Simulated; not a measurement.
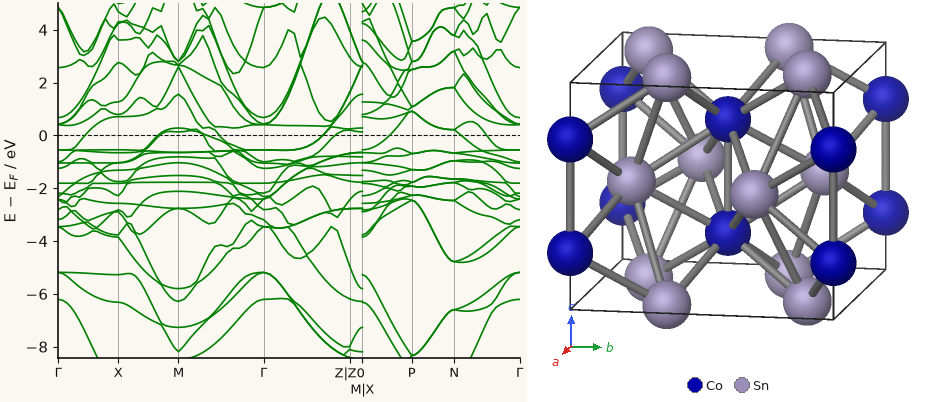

Band structure, beside the structure. Energies are counted from the Fermi level.

Calculation on CoSn₂, space group I4/mcm (No. 140), 6 atoms in the cell; a = 5.28 Å, b = 5.28 Å, c = 5.28 Å, α = 105.70°, β = 105.70°, γ = 117.31°.

Method: DFT PBE, scalar-relativistic, plane waves, PAW, no spin polarisation, 10×10×10 k mesh, Gaussian smearing of 0.1 eV.

Is there a gap at the Fermi level?

A metal: 3 bands cross the Fermi level along this path.

On which lines of the path do bands cross the Fermi level?

Bands cross the Fermi level on Γ–X, X–M, M–Γ, Γ–Z, X–P and N–Γ, and not on Z0–M and P–N.

Which levels at P lie nearest to the Fermi level?

At P the nearest levels lie 0.69 eV below and 0.92 eV above the Fermi level.

The run has no spin polarisation, so a magnetic state may lie lower. The structure is an invented one, so it need not be a known or stable phase.

Timing: a run of the PBE single point behind this (6 atoms in its input) took 46 s on 4 threads of Intel Xeon Platinum 8488C (Sapphire Rapids), with a peak memory of 1.5 GiB. The host was shared, and the program was a development build.
